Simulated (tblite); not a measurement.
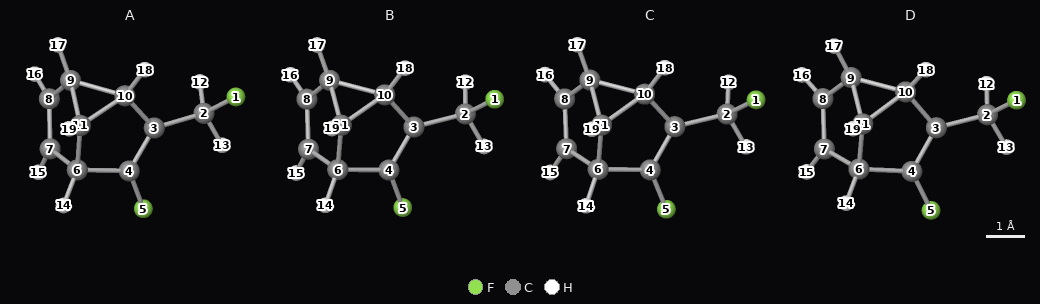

4 geometries from one relaxation of C₉H₈F₂, in shuffled order. Style: ball-and-stick. Shown at a tilt.

The calculation used GFN2-xTB geometry optimisation, gas phase (tblite). 

Question: Order the frames from highest to lowest energy.

Answer: D, C, B, A. They are steps 0, 9, 22, 49, at +38.8 kJ/mol, +6.72 kJ/mol, +1.70 kJ/mol relative to the last. The atom that moves furthest after the best rigid fit is H16 (0.36 Å). Largest moves by element: H 0.36 Å, F 0.21 Å, C 0.18 Å. Among the contacts that change: C3–C10 1.497 → 1.470 Å, C2–C3 1.468 → 1.491 Å, C9–C10 1.532 → 1.552 Å, C8–C9 1.482 → 1.464 Å. Among the angles between lasting bonds that change: C4–C6–C7 108.7° → 97.1°, C8–C9–C11 101.7° → 107.2°, C3–C10–C11 103.0° → 107.8°. Over 49 geometry steps the energy falls by 38.8 kJ/mol. Cost: 0.53 s on 1 thread of AMD EPYC 7R43 64-Core Processor, with other jobs on the host.
